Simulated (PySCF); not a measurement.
NMR shielding calculation of CH7BOP2

- system: CH7BOP2, SMILES COB(P)P
- method: GIAO PBE0/pcSseg-1 NMR shielding, non-relativistic, gas phase (PySCF 2.14.0)

The geometry comes from this level: GFN2-xTB, coordinate held. Figures and captions count atoms from 1; the log counts them from 0 in places.

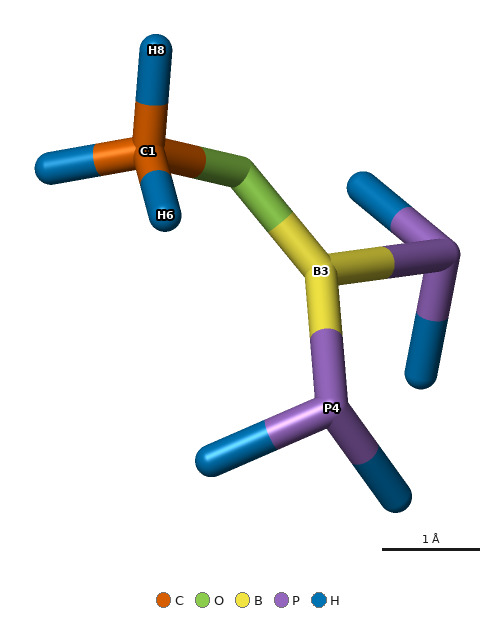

Fig. 1: The structure as given in the input (stick view, seen at a tilt; atoms are numbered from 1 in the order of the input).

**The input**
```
{"job": {"kind": "nmr", "xc": "PBE0", "basis": "pcSseg-1", "every": 1, "pop": false}, "charge": 0, "multiplicity": 1}
C     -1.621347    -1.107718    -0.004123
O     -0.962946     0.114790    -0.244524
B      0.192239     0.504236     0.268966
P      1.216960    -0.552479     1.526326
P      0.648072     2.322247    -0.143531
H     -1.177689    -1.635435     0.847173
H     -1.549671    -1.729943    -0.899012
H     -2.670663    -0.891143     0.201778
H      2.415659     0.111920     1.350066
H      1.550553    -1.551339     0.627584
H      0.050300     2.345910    -1.387505
H      1.912148     2.080656    -0.650199
```

The first line tells a small driver script what to run in PySCF; the rest is the geometry in Å.

Machine: 1 CPU thread, shared host.

Run as:
```bash
OMP_NUM_THREADS=1 python <driver script> task.json out
```

**The program's output**
```
coarse grid: 10848 points
cycle   1  E = -824.5586775844  dE =  4.364e-01  |g| = 5.300e-01  |ddm| = 2.951e+00
cycle   2  E = -824.4681717742  dE =  9.051e-02  |g| = 8.787e-01  |ddm| = 1.292e+00
cycle   3  E = -824.6110852794  dE = -1.429e-01  |g| = 7.313e-02  |ddm| = 9.080e-01
cycle   4  E = -824.6122496497  dE = -1.164e-03  |g| = 2.320e-02  |ddm| = 1.080e-01
cycle   5  E = -824.6123912313  dE = -1.416e-04  |g| = 4.935e-03  |ddm| = 3.564e-02
cycle   6  E = -824.6123968416  dE = -5.610e-06  |g| = 2.136e-03  |ddm| = 7.690e-03
final grid: 95080 points
cycle   7  E = -824.6522002952  dE = -2.000e-05  |g| = 1.002e-02  |ddm| = 2.908e-02
cycle   8  E = -824.6521803571  dE =  1.994e-05  |g| = 1.449e-02  |ddm| = 1.796e-02
cycle   9  E = -824.6522209801  dE = -4.062e-05  |g| = 1.446e-03  |ddm| = 1.057e-02
cycle  10  E = -824.6522214629  dE = -4.829e-07  |g| = 1.882e-04  |ddm| = 1.706e-03
cycle  11  E = -824.6522214716  dE = -8.669e-09  |g| = 6.693e-05  |ddm| = 3.516e-04
cycle  12  E = -824.6522214729  dE = -1.335e-09  |g| = 1.960e-05  |ddm| = 9.815e-05
cycle  13  E = -824.6522214730  dE = -9.595e-11  |g| = 4.012e-06  |ddm| = 1.804e-05
```

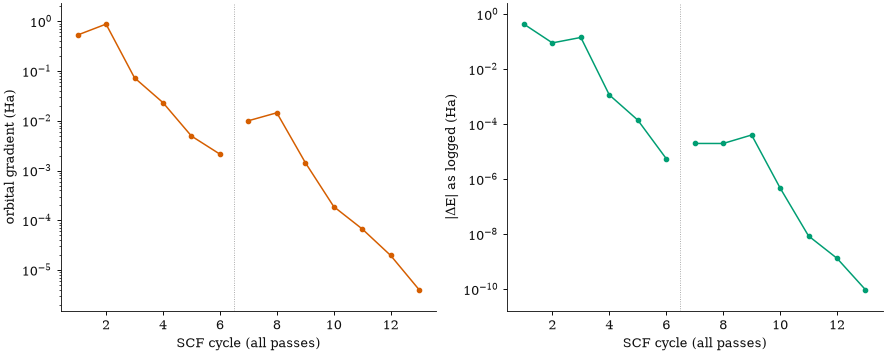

Fig. 2: Convergence of the self-consistent field: orbital gradient and size of the energy change against the SCF cycle. The dotted line marks the change from a coarse to the final integration grid. The first 6 cycles use a coarse grid, the final grid takes over at cycle 7, and the field converges after 13 cycles in all.

```
converged SCF energy = -824.6522214730

GIAO shielding tensors (ppm)
atom      isotropic    diamagn.    paramagn.     s11        s22        s33       span
  0 C      125.640     245.692    -120.052     97.284     99.306    180.328     83.044
  1 O      124.976     395.224    -270.248   -100.182    120.107    355.002    455.185
  2 B       38.372     197.111    -158.739    -17.696     38.847     93.964    111.659
  3 P      564.623     968.600    -403.976    519.523    550.580    623.767    104.244
  4 P      536.370     968.040    -431.670    458.185    510.977    639.949    181.764
  5 H       27.744      29.975      -2.231     23.401     28.155     31.676      8.275
  6 H       27.532      29.256      -1.724     24.261     25.318     33.016      8.755
  7 H       27.431      28.149      -0.718     23.773     25.424     33.095      9.322
  8 H       30.140      31.625      -1.485     25.212     28.696     36.512     11.300
  9 H       29.963      31.554      -1.591     25.459     27.463     36.966     11.507
 10 H       29.654      31.279      -1.626     24.870     27.421     36.670     11.800
 11 H       29.955      31.316      -1.361     25.110     28.687     36.067     10.957
```

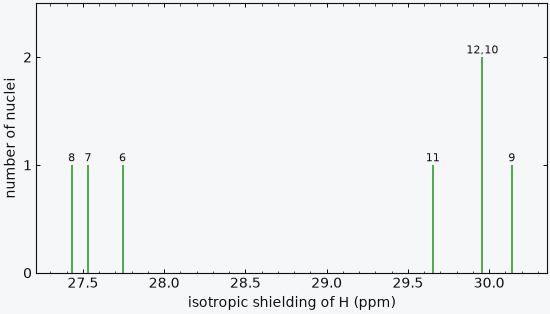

Fig. 3: Isotropic shieldings of the hydrogen nuclei in this fixed geometry, labelled by atom number; shielding grows to the right, so chemical shift grows to the left. The least shielded is H8 (27.4 ppm), the most shielded H9 (30.1 ppm).

**Summary**

| quantity | value |
| --- | --- |
| outcome | converged |
| total energy | −824.652221 hartree |
| HOMO | −6.81 eV |
| LUMO | −0.51 eV |
| dipole moment | 2.68 D |
| isotropic shielding, C | 125.6 ppm |
| isotropic shielding, O | 125.0 ppm |
| isotropic shielding, B | 38.4 ppm |
| isotropic shielding, P | 536.4 to 564.6 ppm |
| isotropic shielding, H | 27.4 to 30.1 ppm |
| wall time | 9.3 s |
| peak memory | 0.71 GiB |

Hardware used: one thread of Arm Neoverse V1. The machine was shared with other jobs.
